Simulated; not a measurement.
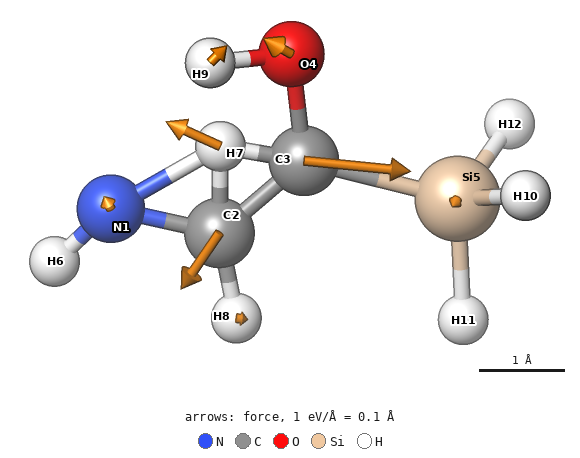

Starting geometry of C₂H₇NOSi with the computed forces as orange arrows. Style: ball-and-stick. Shown at a tilt.

The run was meant to prepare an end point of a later path (hydrogen shift) calculation, from a guessed geometry; whether the relaxed structure still is that end point isn't judged here.

Computed with an electronic-structure code, RKS CAM-B3LYP-D4/6-31G*. Settings: no spin polarisation; force threshold 0.02 eV/Å; at most 50 steps.

Q: What follows when this structure is relaxed?

A: It isn't relaxed: the largest force vector, on C3, is 12.83 eV/Å. The final displacements follow the starting forces only in part (cosine between the two patterns 0.40). The energy falls by 8.133 eV in 14 accepted moves (16 points after the start). Largest force component: 13 eV/Å at the start, 0.02 eV/Å at the end. The line search rejected the trial steps at points 12, 14 of the run, counted from 0. The largest move after the best rigid fit is that of H7, 1.47 Å. By element the largest moves are H 1.47 Å, O 0.22 Å, C 0.14 Å, N 0.12 Å, Si 0.07 Å. Some distances before and after: C3–H7 1.010 → 2.551 Å, C2–H7 1.090 → 2.007 Å, O4–H7 1.425 → 2.336 Å, N1–H7 1.506 → 1.012 Å. Bonds break: C2–H7 (1.09 → 2.01 Å), C3–H7 (1.01 → 2.55 Å). Among the angles between lasting bonds that change: C3–O4–H9 99.6° → 108.3°, C2–C3–O4 124.8° → 116.4°, O4–C3–Si5 112.7° → 118.5°. Among other motions, groups turn about C3–O4 by about 95°. Cost: 57 s on 2 threads of Arm Neoverse V1, with other jobs on the host, peak memory 0.23 GiB.
